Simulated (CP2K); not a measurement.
# PM6 run of C2HF2 (SMILES [CH]=C(F)F)

What is the vertical ionisation energy of C2HF2 at PM6? 

The results are computed with CP2K 2026.2.

5 further runs of the same task are left out: 3 that didn't finish, 2 set aside as unsound or not needed.

**1. Starting point**

C2HF2 has 5 atoms, charge 0, and is taken as a doublet. SMILES: `[CH]=C(F)F`. The coordinates come from a PBE0-D4/def2-TZVP relaxation.

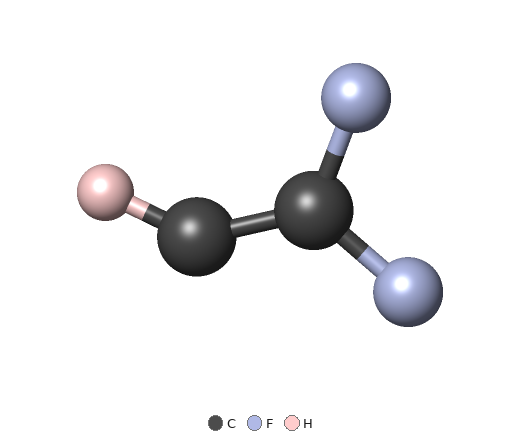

The structure, seen from a chosen angle (carbon dark grey, fluorine light blue, hydrogen pink).

**2. A single-point energy at PM6**

Contents of qs.inp:

```
&GLOBAL
   PROJECT_NAME qs
   RUN_TYPE ENERGY
   PRINT_LEVEL MEDIUM
&END GLOBAL
&FORCE_EVAL
   METHOD Quickstep
   &DFT
      CHARGE 0
      MULTIPLICITY 2
      UKS T
      &QS
         METHOD PM6
         EPS_DEFAULT 1.0E-10
         &SE
            &COULOMB
               CUTOFF [angstrom] 50
               RC_RANGE [angstrom] 0
            &END COULOMB
            &EXCHANGE
               CUTOFF [angstrom] 50
               RC_RANGE [angstrom] 0
            &END EXCHANGE
         &END SE
      &END QS
      &POISSON
         PERIODIC NONE
         POISSON_SOLVER ANALYTIC
      &END POISSON
      &SCF
         SCF_GUESS ATOMIC
         EPS_SCF 1.0E-06
         MAX_SCF 100
         ADDED_MOS 8
         &DIAGONALIZATION
            ALGORITHM STANDARD
         &END DIAGONALIZATION
         &MIXING
            METHOD DIRECT_P_MIXING
            ALPHA 0.4
         &END MIXING
      &END SCF
      &PRINT
         &MOMENTS
            PERIODIC F
            REFERENCE COM
            MAX_MOMENT 1
         &END MOMENTS
         &MO ON
            ENERGIES T
            OCCUPATION_NUMBERS T
            NDIGITS 6
            &EACH
               QS_SCF 0
            &END EACH
            ADD_LAST NUMERIC
         &END MO
         &HIRSHFELD OFF
         &END HIRSHFELD
      &END PRINT
   &END DFT
   &SUBSYS
      &CELL
         ABC [angstrom] 17.7 18.9 17.5
         PERIODIC NONE
      &END CELL
      &COORD
         SCALED T
         C    0.48690395   0.54058466   0.48860286
         C    0.49774011   0.47292328   0.49657429
         F    0.54746893   0.44405556   0.54274000
         F    0.46066667   0.42281217   0.45972286
         H    0.45253107   0.57718783   0.45726000
      &END COORD
   &END SUBSYS
&END FORCE_EVAL
```

Command:

```console
OMP_NUM_THREADS=1 cp2k.psmp -i qs.inp > qs.out 2>&1
```

Output:

```text
CP2K| version string:                                       CP2K version 2026.2
[...]
 GLOBAL| Method name                                                        CP2K
[...]
 GLOBAL| Run type                                                         ENERGY
[...]
 *** WARNING in qs_environment.F:2191 :: More ADDED_MOs requested for beta ***
 *** spin than available.                                                  ***
 *** WARNING in qs_environment.F:2210 :: More added MOs requested than     ***
 *** available. The full set of unoccupied MOs will be used. Use           ***
 *** 'ADDED_MOS -1' to always use all available MOs and to get rid of this ***
[...]
                             - Atoms:                                          5
[...]
                             - Spherical basis functions:                     17
[...]
 Number of electrons:                                                         12
[...]
     1 P_Mix/Diag. 0.40E+00    0.0     0.39497294       -40.0526860106 -4.01E+01
[...]
    20 DIIS/Diag.  0.19E-06    0.0     0.00000083       -44.0265878539 -1.40E-11
  *** SCF run converged in    20 steps ***
  Core-core repulsion energy [eV]:                           1356.74541613268411
  Core Hamiltonian energy [eV]:                             -1983.08008955125001
  Two-electron integral energy [eV]:                        -1143.37941713476675
  Electronic energy [eV]:                                   -2554.76979811863339
  Total energy [eV]:                                        -1198.02438198594928
  Atomic reference energy [eV]:                              1196.68392048111104
  Heat of formation [kcal/mol]:                               -30.91177909827260
[...]
 SE_DIPOLE| Moment [Debye]          0.65712847      -0.87674059       0.58837415
 SE_DIPOLE| Derivative [a.u.]       0.00000000       0.00000000       0.00000000
 ENERGY| Total FORCE_EVAL ( QS ) energy [hartree]            -44.026587853866090
[...]
```

Wall time 1.1 s (1 thread of Intel Xeon Platinum 8375C at 2.90GHz (Ice Lake), shared host); peak memory 0.19 GiB.

**3. The singlet cation**

Contents of job.inp:

```
&GLOBAL
  PROJECT_NAME job
  RUN_TYPE ENERGY
  PRINT_LEVEL MEDIUM
&END GLOBAL

&FORCE_EVAL
  METHOD QS
  &DFT
    CHARGE 1
    ! Quickstep
    &QS
      METHOD PM6
      EPS_DEFAULT 1.0E-10
      &SE
        &COULOMB
          CUTOFF [angstrom] 50
          RC_RANGE [angstrom] 0
        &END COULOMB
        &EXCHANGE
          CUTOFF [angstrom] 50
          RC_RANGE [angstrom] 0
        &END EXCHANGE
      &END SE
    &END QS
    &POISSON
      PERIODIC NONE
      POISSON_SOLVER ANALYTIC
    &END POISSON
    &SCF
      SCF_GUESS ATOMIC
      EPS_SCF 1.0E-06
      MAX_SCF 100
      ADDED_MOS 8
      &DIAGONALIZATION
        ALGORITHM STANDARD
      &END DIAGONALIZATION
      &MIXING
        METHOD DIRECT_P_MIXING
        ALPHA 0.4
      &END MIXING
    &END SCF
    ! extra output
    &PRINT
      &MOMENTS
        PERIODIC F
        REFERENCE COM
        MAX_MOMENT 1
      &END MOMENTS
      &MO ON
        ENERGIES T
        OCCUPATION_NUMBERS T
        NDIGITS 6
        &EACH
          QS_SCF 0
        &END EACH
        ADD_LAST NUMERIC
      &END MO
      &HIRSHFELD OFF
      &END HIRSHFELD
    &END PRINT
  &END DFT
  ! structure
  &SUBSYS
    ! vacuum box
    &CELL
      ABC 17.7 18.9 17.5
      PERIODIC NONE
    &END CELL
    &COORD
      SCALED T
      C    0.48690395   0.54058466   0.48860286
      C    0.49774011   0.47292328   0.49657429
      F    0.54746893   0.44405556   0.54274000
      F    0.46066667   0.42281217   0.45972286
      H    0.45253107   0.57718783   0.45726000
    &END COORD
  &END SUBSYS
&END FORCE_EVAL
```

Command:

```console
OMP_NUM_THREADS=1 cp2k.psmp -i job.inp -o job.out
```

Output:

```text
CP2K| version string:                                       CP2K version 2026.2
[...]
 GLOBAL| Method name                                                        CP2K
[...]
 GLOBAL| Run type                                                         ENERGY
[...]
 *** WARNING in qs_environment.F:2210 :: More added MOs requested than     ***
 *** available. The full set of unoccupied MOs will be used. Use           ***
 *** 'ADDED_MOS -1' to always use all available MOs and to get rid of this ***
[...]
                             - Atoms:                                          5
[...]
                             - Spherical basis functions:                     17
[...]
 Number of electrons:                                                         22
[...]
     1 P_Mix/Diag. 0.40E+00    0.0     0.69531999       -39.3912370970 -3.94E+01
[...]
    20 DIIS/Diag.  0.30E-06    0.0     0.00000046       -43.6290204094 -7.09E-12
  *** SCF run converged in    20 steps ***
  Core-core repulsion energy [eV]:                           1356.74541613268411
  Core Hamiltonian energy [eV]:                             -1922.56921062535707
  Two-electron integral energy [eV]:                        -1242.76445430867830
  Electronic energy [eV]:                                   -2543.95143777969633
  Total energy [eV]:                                        -1187.20602164701199
  Atomic reference energy [eV]:                              1196.68392048111104
  Heat of formation [kcal/mol]:                               218.56555672655159
[...]
 SE_DIPOLE| Moment [Debye]          1.06299570      -5.31633732       0.82902230
 SE_DIPOLE| Derivative [a.u.]       0.00000000       0.00000000       0.00000000
 ENERGY| Total FORCE_EVAL ( QS ) energy [hartree]            -43.629020409447762
[...]
```

It took 1.1 s on 1 thread of Intel Xeon Platinum 8375C at 2.90GHz (Ice Lake), shared host; peak memory 0.19 GiB.

**4. What came out**

Level: PM6.

| quantity | value |
| --- | --- |
| doublet C2HF2: total energy | -44.02659 Eh |
| doublet C2HF2: dipole moment | 1.24 D |
| doublet C2HF2: HOMO energy (highest over α and β) | -10.96 eV |
| doublet C2HF2: LUMO energy (lowest over α and β) | -0.99 eV |
| doublet C2HF2: heat of formation | -30.9 kcal/mol |
| singlet cation: total energy | -43.62902 Eh |
| singlet cation: HOMO energy | -18.62 eV |
| singlet cation: LUMO energy | -10.19 eV |
| singlet cation: HOMO–LUMO gap | 8.43 eV |
| singlet cation: heat of formation | 218.6 kcal/mol |
| vertical ionisation energy (to the singlet cation) | 10.818 eV |

Removing an electron at fixed nuclei costs 10.82 eV (249 kcal/mol). Only the singlet of the ionised species was computed; a triplet could lie lower.
